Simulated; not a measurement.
**H₄O₂SSi: density, localisation and related maps**

The calculation's input:

```
basis:
  gaussian:
    orbitals: def2-TZVPD
crystal:
  periodic: [false, false, false]
  atoms:
    - symbol: O
      position_ang: [-1.334531, 1.981846, -2.168717]
    - symbol: O
      position_ang: [-1.292875, -0.417742, -0.946419]
    - symbol: S
      position_ang: [-0.554817, -1.896176, -0.646436]
    - symbol: Si
      position_ang: [-0.444022, 0.605051, -1.988091]
    - symbol: H
      position_ang: [-2.196405, 1.898720, -2.587077]
    - symbol: H
      position_ang: [0.843022, 1.012062, -1.369096]
    - symbol: H
      position_ang: [-0.240620, -0.114041, -3.278612]
    - symbol: H
      position_ang: [0.152535, -1.527368, 0.452132]
hamiltonian:
  xc: {name: PBE0}
output:
  forces: true
  orbitals: {seedname: orbitals}
```

Launched as:

```sh
dft run input.yaml --threads 2 --pin off --max-ram 4350MiB --events-out events.jsonl --progress --plain --runs-dir runs
```

Geometry: PBE0-D3(BJ)/def2-SVP.

These are results of isolated molecule in a Gaussian basis; Kohn-Sham density functional theory, functional PBE0, not measurements.

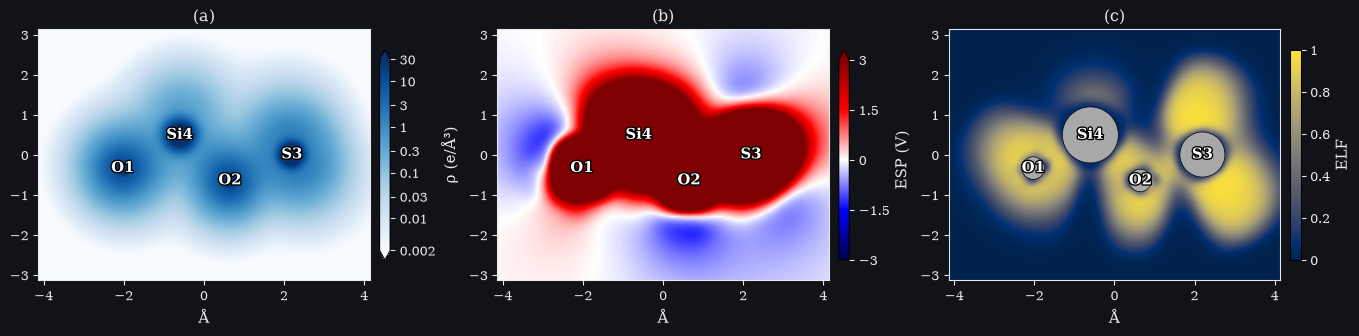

Figure 1. (a) total electron density; (b) molecular electrostatic potential; (c) ELF on the plane of atoms S3, O2 and Si4. Grey discs cover the atomic cores in the ELF map.

**Describe what can be read from this map.**

- Atoms in the plane: O, S and Si.
- Si–O (1.65 Å): ρ is about 1.2 e/Å³ halfway; the ELF peaks at about 0.85 between the atoms, as expected for a shared but strongly polarised pair.
- S–O (1.68 Å): the density is about 1.4 e/Å³ at the midpoint; the ELF peaks at about 0.80 between the atoms (a shared but strongly polarised pair).
- The ELF also peaks beside O2, S3 and O1, away from the bonds: lone-pair regions.
- In this plane, outside the dense part of the molecule, the potential is most negative (−1.3 V) near O2.

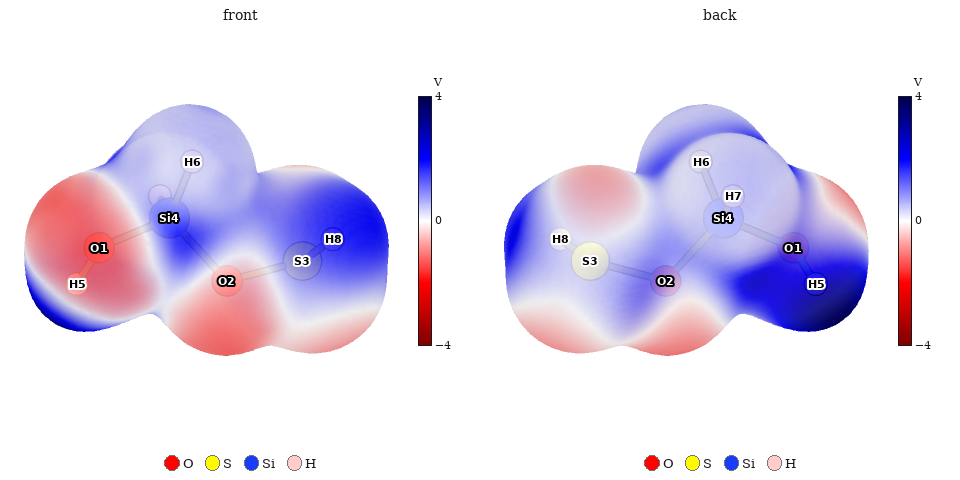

Figure 2. The molecular electrostatic potential painted on the density surface at 0.004 e/bohr³, seen from the front and from behind; the colour scale runs from red (negative) to blue (positive).

**Where is the surface potential most negative and most positive?**

The most negative region (about −1.3 V) lies over O1, the most positive (about +3.8 V) over H5. O1 is a likely acceptor of a hydrogen bond.

**How polar is the molecule by this calculation?**

Its dipole moment is 0.49 D.

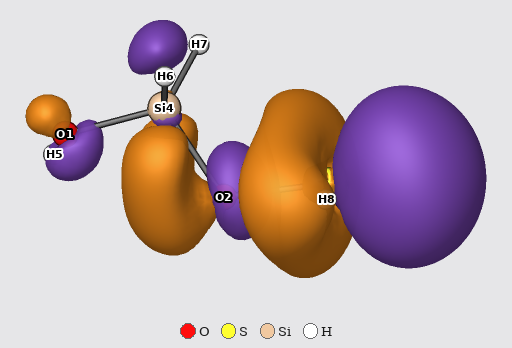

Figure 3. The LUMO at ±0.08 Å⁻³ᐟ² (orange and purple are the two phases), seen at a tilt.

**Describe this orbital and give its energy.**

It lies mainly on S3 (about 60 %), O2 (about 15 %), Si4 (about 10 %) and H8 (about 5 %). Its energy is −1.13 eV.

The run behind this (8 atoms in its input) needed 6.6 s on 2 threads of Arm Neoverse V1. The host was shared with other jobs. The program was a development build.
